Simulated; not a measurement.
# Σ5 (310) boundary in bcc W with Re (substitutional): structure and resistance

How much does the Σ5 (310) boundary in bcc W with Re (substitutional) reflect electrons?

Method: plane-wave DFT, PBE, PAW files; relaxation of a bicrystal slab with its lowest layers held; PAW set soft_1, in the first sound run; inputs show where later runs differ.

**1. Set-up**

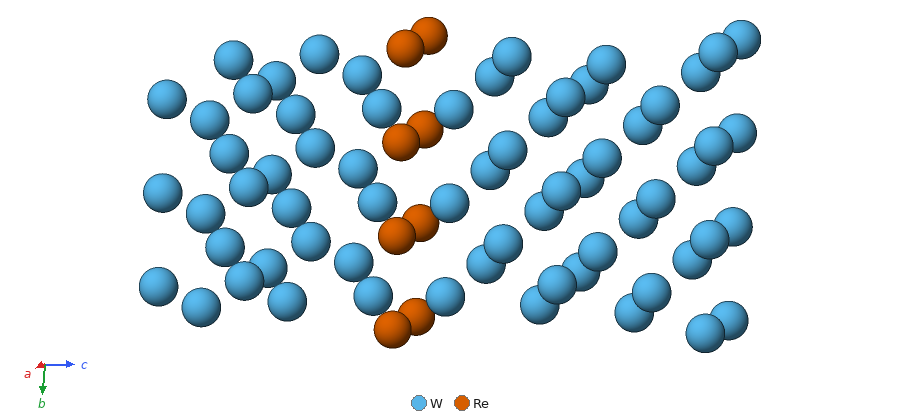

Start, viewed from the side, with the c axis across the page; tungsten blue, rhenium orange. 1×3×1 cells are drawn. Some periodic images of atoms are drawn too.

The cell holds 19 atoms: 18 W and 1 Re. Cell: a = 5.248 Å, b = 3.165 Å, c = 29.414 Å, α = 90.0°, β = 90.0°, γ = 72.5°. It derives from W. built on the (3 1 0) plane; 1 overlapping atoms removed and the grains opened by 0.4 Å. Vacuum lies along c.

**2. Relaxing the bicrystal**

The boundary is built by mirroring the lower grain in the boundary plane and removing any atoms that overlap; then the Re is put in at the boundary. A thin bicrystal slab is relaxed first, with the lowest layers held and the upper grain free to shift and open.

Contents of input.yaml:

```yaml
crystal:
  lattice:
    - [5.2482270683, 0.0, 0.0]
    - [0.9542231033, 3.0175184024, 0.0]
    - [0.0, 0.0, 29.4143574102]
  atoms:
    - { symbol: W, position: [0.8, 0.6000000001, 0.1699850155] }
    - { symbol: W, position: [0.2, 0.9, 0.2040091358] }
    - { symbol: W, position: [0.6, 0.2, 0.238033256] }
    - { symbol: W, position: [0.0, 0.5, 0.2720573763] }
    - { symbol: W, position: [0.4, 0.8, 0.3060814965] }
    - { symbol: W, position: [0.8, 0.1, 0.3401056168] }
    - { symbol: W, position: [0.2, 0.4, 0.3741297371] }
    - { symbol: W, position: [0.6, 0.7, 0.4081538573] }
    - { symbol: Re, position: [0.0, 0.0, 0.4421779776] }
    - { symbol: W, position: [0.6, 0.7, 0.4898008991] }
    - { symbol: W, position: [0.2, 0.4, 0.5238250193] }
    - { symbol: W, position: [0.8, 0.1, 0.5578491396] }
    - { symbol: W, position: [0.4, 0.8, 0.5918732599] }
    - { symbol: W, position: [0.0, 0.5, 0.6258973801] }
    - { symbol: W, position: [0.6, 0.2, 0.6599215004] }
    - { symbol: W, position: [0.2, 0.9, 0.6939456206] }
    - { symbol: W, position: [0.8, 0.6000000001, 0.7279697409] }
    - { symbol: W, position: [0.4, 0.3000000001, 0.7619938612] }
    - { symbol: W, position: [0.0, 1.0e-10, 0.7960179814] }
kpoints:
  mp_grid: { grid: [8, 8, 1] }
hamiltonian:
  xc: pbe
  pseudopotentials: { kind: paw, paw: { folder: soft_1 } }
scf:
  occupations: { method: fermi_dirac, width: 0.1 }
relax:
  f_tol: 0.03
  max_steps: 80
  constraints: [{ sites: [0, 1, 2] }]
```

Command:

```sh
$ dft run input.yaml --threads 4 --pin off --max-ram 15360MiB --backend cpu --events-out ev --progress --plain --runs-dir out
```

Numbers of over 12 decimals in the logs are rounded to 6 here.

Log:

```text
Engine: dft, aarch64-unknown-linux-gnu
Pseudopotentials: kind: paw
Pseudopotential: W, paw, valence charge 14, recommended cutoff 420 eV (normal), soft_1/W.paw
Pseudopotential: Re, paw, valence charge 15, recommended cutoff 420 eV (normal), soft_1/Re.paw
Functional definition: PBE
  parameter kappa = 0.804
  parameter beta = 0.066725
  exchange = pbe_x(kappa = kappa, mu = beta*pi^2/3)
  correlation = pbe_c(beta = beta)
Crystal: 19 atoms, lattice volume = 465.824 Å³
Basis set: ecut = 420 eV, 9131 PW (Γ), exchange–correlation on 72×48×400 points (8 copies of the dense FFT grid, shifted against one another)
Bands: 161, of which v1, the nominal top of the filled ones, is band 134 counted from 1 (133 counted from 0)
Symmetry: 2 space group operations
Space group: Cm (ITA 8), of the structure as read, at distance tolerance 7.8e-5 Å
k-points: 21 of 64 (time reversal used)
Non-local potential: W, projectors of the file, l = 0: 3, l = 1: 2, l = 2: 2, l = 3: 1
Non-local potential: Re, projectors of the file, l = 0: 3, l = 1: 2, l = 2: 2, l = 3: 1
PAW form: soft (Blöchl's): semilocal exchange-correlation on the pseudo side does not see the compensation charge
PAW one-centre angular grid: W, 590 points (default); XC on 64 Gauss nodes
PAW one-centre angular grid: Re, 590 points (default); XC on 64 Gauss nodes
Initial density: superposition of atomic densities (neutral atoms: chi_scale 0, normalization atom)
Initial wavefunctions: pseudopotential atomic-orbital guess
Functional: x = pbe(κ = 0.804, μ = 0.219515), c = pbe(β = 0.066725)
SCF iter   1: F=—  HF=-197814.109904 eV  |F-HF|=—  |Δ(HF+E_count)|=         —  Δρ=5.92e-2  dr2=1.89e2  ethr=3.10e-3  ⟨swp⟩=7.8  Hψ=14889  notcnv=0
preconditioner: auto → LDOS  [metal: Δε(μ)=0.016 eV  Ē_g=5.085 eV  σ=0.100 eV  W_gap=0.04  n_scr=116 (ndim 8)  ℏωp=18.4 eV  f_vac=0.278  D(μ)=12.85/eV (n_scr^D=82)  β→1.0]
SCF iter   2: F=—  HF=-197812.413283 eV  |F-HF|=—  |Δ(HF+E_count)|=    1.70e0  Δρ=5.44e-2  dr2=2.59e2  ethr=3.10e-3  ⟨swp⟩=7.0  Hψ=11826  notcnv=0  defer=8
SCF iter   3: F=—  HF=-197805.713409 eV  |F-HF|=—  |Δ(HF+E_count)|=    6.70e0  Δρ=1.09e-2  dr2=3.82e0  ethr=3.10e-3  ⟨swp⟩=5.4  Hψ=8779  notcnv=0  defer=17
SCF iter   4: F=—  HF=-197805.476983 eV  |F-HF|=—  |Δ(HF+E_count)|=   2.36e-1  Δρ=3.12e-3  dr2=1.16e-1  ethr=1.43e-3  ⟨swp⟩=2.9  Hψ=4993  notcnv=0  defer=10
SCF iter   5: F=—  HF=-197805.463197 eV  |F-HF|=—  |Δ(HF+E_count)|=   1.38e-2  Δρ=1.39e-3  dr2=5.75e-2  ethr=4.34e-5  ⟨swp⟩=3.6  Hψ=6209  notcnv=0  defer=7
SCF iter   6: F=—  HF=-197805.461473 eV  |F-HF|=—  |Δ(HF+E_count)|=   1.72e-3  Δρ=6.20e-4  dr2=1.29e-2  ethr=2.16e-5  ⟨swp⟩=2.1  Hψ=4518  notcnv=0  defer=7
SCF iter   7: F=—  HF=-197805.460850 eV  |F-HF|=—  |Δ(HF+E_count)|=   6.23e-4  Δρ=1.67e-4  dr2=2.92e-4  ethr=4.84e-6  ⟨swp⟩=2.1  Hψ=4326  notcnv=0  defer=6
SCF iter   8: F=—  HF=-197805.460894 eV  |F-HF|=—  |Δ(HF+E_count)|=   4.37e-5  Δρ=6.63e-5  dr2=1.34e-4  ethr=1.09e-7  ⟨swp⟩=3.2  Hψ=6141  notcnv=0  defer=6
SCF iter   9: F=-197805.460892 eV  HF=-197805.460898 eV  |F-HF|=5.61e-6  |Δ(HF+E_count)|=   4.16e-6  Δρ=2.09e-5  dr2=1.11e-5  ethr=8.43e-9  ⟨swp⟩=3.7  Hψ=12158  notcnv=0
SCF 1 converged in 9 iterations: F = -197805.460892 eV  dr2 = 1.11e-5
  greatest PAW one-centre occupation: 1.000 electrons in one spin orbital (limit 2), on the Re atom at site 8 (counted from 0), in its partial waves of l = 0
relax step   1: F+E_penalty+E_count = -197805.46089232 eV  Δ(F+E_penalty+E_count) = +0.000e0 eV  max|allowed force component| = 2.563e0 eV/Å  Δτ_max = 0.0000 Å  (9 SCF iters, dr2 threshold 2.25e-5 eV, accepted)
Initial density: handed on by an earlier stage of this run
Initial wavefunctions: those handed on with the density
iter 1 solved again at ethr=1.15e-3 eV; its pass at ethr=3.10e-3 eV (dr2=3.07e0 eV) is discarded
SCF iter   1: F=—  HF=-197806.152288 eV  |F-HF|=—  |Δ(HF+E_count)|=         —  Δρ=1.34e-2  dr2=3.07e0  ethr=1.15e-3  ⟨swp⟩=1.3  Hψ=12462  notcnv=0
preconditioner: auto → LDOS  [metal: Δε(μ)=0.002 eV  Ē_g=4.695 eV  σ=0.100 eV  W_gap=0.00  n_scr=116 (ndim 8)  ℏωp=18.4 eV  f_vac=0.287  D(μ)=14.09/eV (n_scr^D=94)  β→1.0]
SCF iter   2: F=—  HF=-197806.035857 eV  |F-HF|=—  |Δ(HF+E_count)|=   1.16e-1  Δρ=5.94e-3  dr2=5.27e-1  ethr=1.15e-3  ⟨swp⟩=3.7  Hψ=6089  notcnv=0
SCF iter   3: F=—  HF=-197805.951867 eV  |F-HF|=—  |Δ(HF+E_count)|=   8.40e-2  Δρ=1.93e-3  dr2=6.00e-2  ethr=1.97e-4  ⟨swp⟩=3.2  Hψ=6818  notcnv=0
SCF iter   4: F=—  HF=-197805.940659 eV  |F-HF|=—  |Δ(HF+E_count)|=   1.12e-2  Δρ=4.07e-4  dr2=4.39e-3  ethr=2.25e-5  ⟨swp⟩=2.6  Hψ=5696  notcnv=0
SCF iter   5: F=—  HF=-197805.940720 eV  |F-HF|=—  |Δ(HF+E_count)|=   6.05e-5  Δρ=1.34e-4  dr2=4.44e-4  ethr=1.64e-6  ⟨swp⟩=2.1  Hψ=4851  notcnv=0
SCF iter   6: F=-197805.940744 eV  HF=-197805.940764 eV  |F-HF|=2.04e-5  |Δ(HF+E_count)|=   4.39e-5  Δρ=5.83e-5  dr2=4.05e-5  ethr=3.75e-8  ⟨swp⟩=3.1  Hψ=12555  notcnv=0
SCF 2 converged in 6 iterations: F = -197805.940744 eV  dr2 = 4.05e-5
relax step   2: F+E_penalty+E_count = -197805.94074352 eV  Δ(F+E_penalty+E_count) = -4.799e-1 eV  max|allowed force component| = 1.204e0 eV/Å  Δτ_max = 0.1949 Å  (6 SCF iters, dr2 threshold 1.00e-4 eV, accepted)
iter 1 solved again at ethr=6.82e-4 eV; its pass at ethr=3.10e-3 eV (dr2=1.82e0 eV) is discarded
SCF iter   1: F=—  HF=-197806.144269 eV  |F-HF|=—  |Δ(HF+E_count)|=         —  Δρ=7.06e-3  dr2=1.71e0  ethr=6.82e-4  ⟨swp⟩=1.9  Hψ=10296  notcnv=0
preconditioner: auto → LDOS  [metal: Δε(μ)=0.006 eV  Ē_g=4.703 eV  σ=0.100 eV  W_gap=0.02  n_scr=116 (ndim 8)  ℏωp=18.4 eV  f_vac=0.288  D(μ)=13.92/eV (n_scr^D=94)  β→1.0]
SCF iter   2: F=—  HF=-197806.095458 eV  |F-HF|=—  |Δ(HF+E_count)|=   4.88e-2  Δρ=2.07e-3  dr2=6.34e-2  ethr=6.41e-4  ⟨swp⟩=2.7  Hψ=4382  notcnv=0
SCF iter   3: F=—  HF=-197806.088253 eV  |F-HF|=—  |Δ(HF+E_count)|=   7.20e-3  Δρ=9.09e-4  dr2=1.26e-2  ethr=2.38e-5  ⟨swp⟩=3.9  Hψ=7158  notcnv=0
SCF iter   4: F=—  HF=-197806.086266 eV  |F-HF|=—  |Δ(HF+E_count)|=   1.99e-3  Δρ=1.69e-4  dr2=3.22e-4  ethr=4.72e-6  ⟨swp⟩=2.0  Hψ=4658  notcnv=0
SCF iter   5: F=-197806.086254 eV  HF=-197806.086272 eV  |F-HF|=1.81e-5  |Δ(HF+E_count)|=   6.08e-6  Δρ=5.33e-5  dr2=3.41e-5  ethr=3.39e-8  ⟨swp⟩=3.0  Hψ=13629  notcnv=0
SCF 3 converged in 5 iterations: F = -197806.086254 eV  dr2 = 3.41e-5
relax step   3: F+E_penalty+E_count = -197806.08625400 eV  Δ(F+E_penalty+E_count) = -1.455e-1 eV  max|allowed force component| = 3.028e-1 eV/Å  Δτ_max = 0.0867 Å  (5 SCF iters, dr2 threshold 9.06e-5 eV, accepted)
[...]
relax step   4: F+E_penalty+E_count = -197806.10721895 eV  Δ(F+E_penalty+E_count) = -2.096e-2 eV  max|allowed force component| = 1.253e-1 eV/Å  Δτ_max = 0.0376 Å  (6 SCF iters, dr2 threshold 5.80e-6 eV, accepted)
[...]
relax step   5: F+E_penalty+E_count = -197806.10943172 eV  Δ(F+E_penalty+E_count) = -2.213e-3 eV  max|allowed force component| = 4.950e-2 eV/Å  Δτ_max = 0.0185 Å  (6 SCF iters, dr2 threshold 9.94e-7 eV, accepted)
[...]
relax step   6: F+E_penalty+E_count = -197806.10867410 eV  Δ(F+E_penalty+E_count) = +7.576e-4 eV  max|allowed force component| = 5.996e-2 eV/Å  Δτ_max = 0.0314 Å  (7 SCF iters, rejected (line search))
SCF iter   1: F=—  HF=-197806.110839 eV  |F-HF|=—  |Δ(HF+E_count)|=         —  Δρ=1.04e-3  dr2=5.45e-3  ethr=2.14e-5  ⟨swp⟩=2.4  Hψ=5676  notcnv=0
preconditioner: auto → LDOS  [metal: Δε(μ)=0.028 eV  Ē_g=4.694 eV  σ=0.100 eV  W_gap=0.07  n_scr=116 (ndim 8)  ℏωp=18.4 eV  f_vac=0.287  D(μ)=13.58/eV (n_scr^D=94)  β→1.0]
SCF iter   2: F=—  HF=-197806.110363 eV  |F-HF|=—  |Δ(HF+E_count)|=   4.75e-4  Δρ=4.29e-4  dr2=2.08e-3  ethr=2.04e-6  ⟨swp⟩=2.4  Hψ=6034  notcnv=0
SCF iter   3: F=—  HF=-197806.110114 eV  |F-HF|=—  |Δ(HF+E_count)|=   2.49e-4  Δρ=1.18e-4  dr2=1.72e-4  ethr=7.78e-7  ⟨swp⟩=2.2  Hψ=4834  notcnv=0
SCF iter   4: F=—  HF=-197806.110091 eV  |F-HF|=—  |Δ(HF+E_count)|=   2.35e-5  Δρ=2.97e-5  dr2=1.00e-5  ethr=6.45e-8  ⟨swp⟩=3.0  Hψ=5725  notcnv=0
SCF iter   5: F=—  HF=-197806.109901 eV  |F-HF|=—  |Δ(HF+E_count)|=   1.90e-4  Δρ=9.97e-6  dr2=1.03e-6  ethr=3.75e-9  ⟨swp⟩=3.2  Hψ=6102  notcnv=0
SCF iter   6: F=—  HF=-197806.109901 eV  |F-HF|=—  |Δ(HF+E_count)|=   2.26e-7  Δρ=3.84e-6  dr2=1.55e-7  ethr=3.87e-10  ⟨swp⟩=2.8  Hψ=5669  notcnv=0
SCF iter   7: F=-197806.109901 eV  HF=-197806.109901 eV  |F-HF|=8.67e-9  |Δ(HF+E_count)|=   6.08e-8  Δρ=1.43e-6  dr2=1.86e-8  ethr=3.75e-11  ⟨swp⟩=5.1  Hψ=11220  notcnv=0
SCF 7 converged in 7 iterations: F = -197806.109901 eV  dr2 = 1.86e-8
relax step   7: F+E_penalty+E_count = -197806.10990116 eV  Δ(F+E_penalty+E_count) = -4.694e-4 eV  max|allowed force component| = 5.805e-3 eV/Å  Δτ_max = 0.0130 Å  (7 SCF iters, accepted)
SCF converged after 7 iterations
Free energy (F): -197806.109901 eV
Harris-Foulkes:  -197806.109901 eV  (|F-HF|=8.67e-9)
Internal energy: -197805.662264 eV  (E = F + TS)
E sigma→0 (E₀):  -197805.886083 eV
Entropy (-TS):   -0.447637 eV (-23.560 meV/atom)
Fermi energy:    13.077489 eV
--- Per-component energies (eV) ---
  E_band       = -4065.412722
  E_kinetic    = 8088.824373
  E_local      = -236773.900586  (includes V_loc(G=0)·N_el)
  E_nonlocal   = -372.899229
  E_hartree    = 116250.614658
  E_xc         = -5159.546860
  E_vxc        = -4433.406659  (∫ρ·V_xc dr)
  E_paw        = -163105.049404  (= ΣΔE_a)
  E_vpaw       = -3075.251094  (= ΣTr[D̂ρ^β])
  E_aug_tail   = 0.002737  (compensation charges beyond the density's cutoff)
  E_ewald      = 83266.292047
  E_smearing   = -0.447637  (= −TS)
  E_closure    = -0.000000  (closes the sum)
  Σ components = -197806.109901   (vs F -197806.109901, Δ=0.00e0)
--- Forces (eV/Å), atoms counted from 1 ---
  atom   1  W      0.37009817    -0.11703532     1.90542642
  atom   2  W     -0.53288741     0.16851380    -0.83875537
  atom   3  W      0.15819572    -0.05002588    -1.06712709
  atom   4  W     -0.00168415     0.00053257    -0.00125227
  atom   5  W     -0.00156212     0.00049399     0.00192963
  atom   6  W      0.00115624    -0.00036564     0.00049585
  atom   7  W      0.00224940    -0.00071132    -0.00112058
  atom   8  W     -0.00065202     0.00020619    -0.00086743
  atom   9  Re    -0.00085676     0.00027093     0.00580546
  atom  10  W      0.00094098    -0.00029757    -0.00133014
  atom  11  W      0.00055629    -0.00017592    -0.00461468
  atom  12  W      0.00124478    -0.00039363     0.00193992
  atom  13  W      0.00120734    -0.00038179    -0.00059477
  atom  14  W      0.00030487    -0.00009641    -0.00369032
  atom  15  W      0.00020001    -0.00006325    -0.00128506
  atom  16  W      0.00283017    -0.00089498    -0.00102483
  atom  17  W      0.00014334    -0.00004533    -0.00136818
  atom  18  W     -0.00170364     0.00053874     0.00172936
  atom  19  W      0.00022816    -0.00007215     0.00569947
  max |Σ_I F_I| component: 9.37e-6 eV/Å
--- Relaxed structure (7 steps of the walk, 6 accepted, 0 SCFs on fresh bases) ---
  F+E_penalty+E_count = -197806.10990116 eV   max|allowed force component| = 5.805e-3 eV/Å
  atoms:
    - { symbol: W, position: [0.800000, 0.600000, 0.169985] }
    - { symbol: W, position: [0.200000, 0.900000, 0.204009] }
    - { symbol: W, position: [0.600000, 0.2, 0.238033256] }
    - { symbol: W, position: [0.0023324, 0.498834, 0.271680] }
    - { symbol: W, position: [0.401983, 0.799008, 0.306101] }
    - { symbol: W, position: [0.804446, 0.097777, 0.340282] }
    - { symbol: W, position: [0.198259, 0.400871, 0.376259] }
    - { symbol: W, position: [0.602553, 0.698723, 0.405100] }
    - { symbol: Re, position: [0.00792414, -0.00396207, 0.448989] }
    - { symbol: W, position: [0.605670, 0.697165, 0.491813] }
    - { symbol: W, position: [0.200438, 0.399781, 0.520327] }
    - { symbol: W, position: [0.805335, 0.097332, 0.556864] }
    - { symbol: W, position: [0.401957, 0.799021, 0.591069] }
    - { symbol: W, position: [0.00563665, 0.497182, 0.624770] }
    - { symbol: W, position: [0.607855, 0.196072, 0.659247] }
    - { symbol: W, position: [0.206915, 0.896542, 0.693405] }
    - { symbol: W, position: [0.802920, 0.598540, 0.728568] }
    - { symbol: W, position: [0.397341, 0.301329, 0.762578] }
    - { symbol: W, position: [0.016750, -0.00837525, 0.790217] }
```

Elapsed: 5.8 min, on 4 threads of Arm Neoverse V1, shared host; peak memory 2.3 GiB.

Step by step:

```
step  energy less that of the first step (eV)  largest force component (eV/Å)
   1                                   0.0000                          2.5629
   2                                  -0.4799                          1.2042
   3                                  -0.6254                          0.3028
   4                                  -0.6463                          0.1253
   5                                  -0.6485                          0.0495
   6                                  -0.6478                          0.0600
   7                                  -0.6490                          0.0058
```

Relaxation step 6 was tried and not accepted.

The run keeps the 2 symmetry operations that it works with, so distortions that break them were not tested.

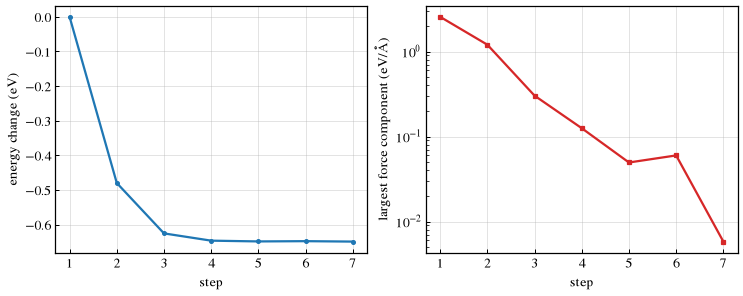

Energy and largest force along the relaxation.

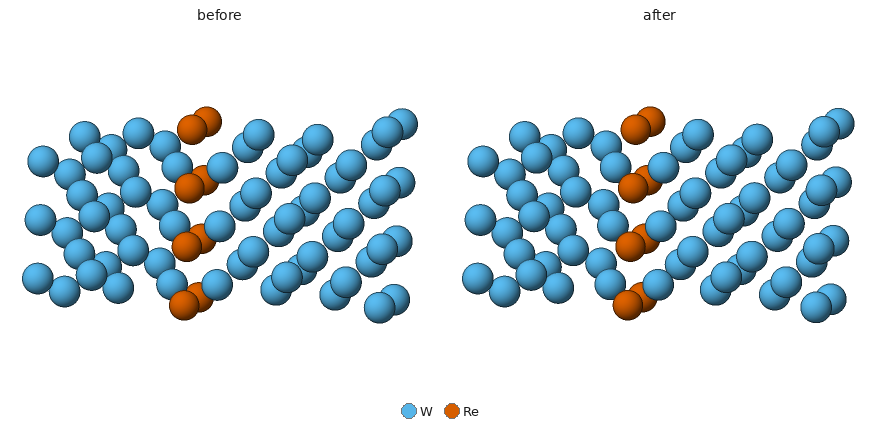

Before and after, at one scale.

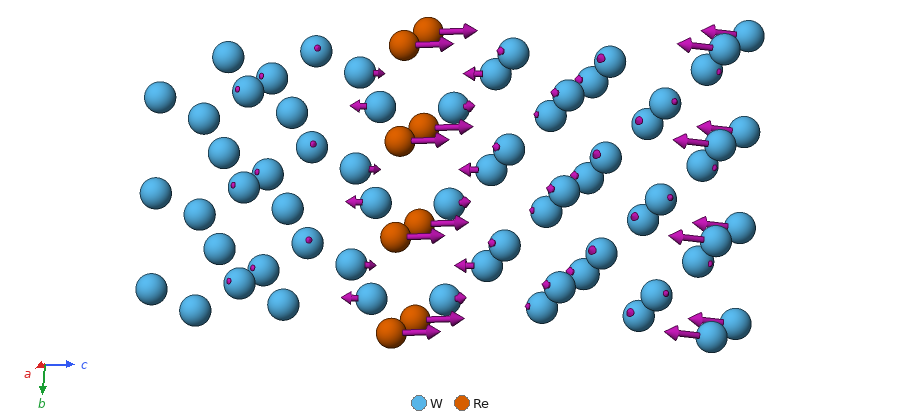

Displacements in the relaxation, exaggerated; the longest in the cell stands for 0.20 Å. 1×3×1 cells are drawn. Some periodic images of atoms are drawn too.

The atoms that moved most (Å):

```
atom      dx      dy      dz  length
 Re9   0.038  -0.012   0.200   0.204
 W19   0.080  -0.025  -0.171   0.190
 W11   0.002  -0.001  -0.103   0.103
  W8   0.012  -0.004  -0.090   0.091
 W10   0.027  -0.009   0.059   0.066
  W7  -0.008   0.003   0.063   0.063
 W15   0.037  -0.012  -0.020   0.044
 W14   0.027  -0.009  -0.033   0.044
```

This step gave:

```yaml
free_energy: -197806.1099 eV
energy_at_zero_smearing: -197805.8861 eV
fermi_energy: 13.08 eV
```

The largest force component on a free atom ends at 0.0058 eV/Å, under the tolerance of 0.03, after 7 steps.

[end of part 1 of 2]

[Logs are printed without paths, hosts, clocks, repeated set-up lines and the standing remarks that a program may print on its own settings, such as how far it seeks lower states.]

[Hosts, paths, dates, database ids (printed as entryN), source tags and the programs' standing remarks are cut or masked in the printed files.]
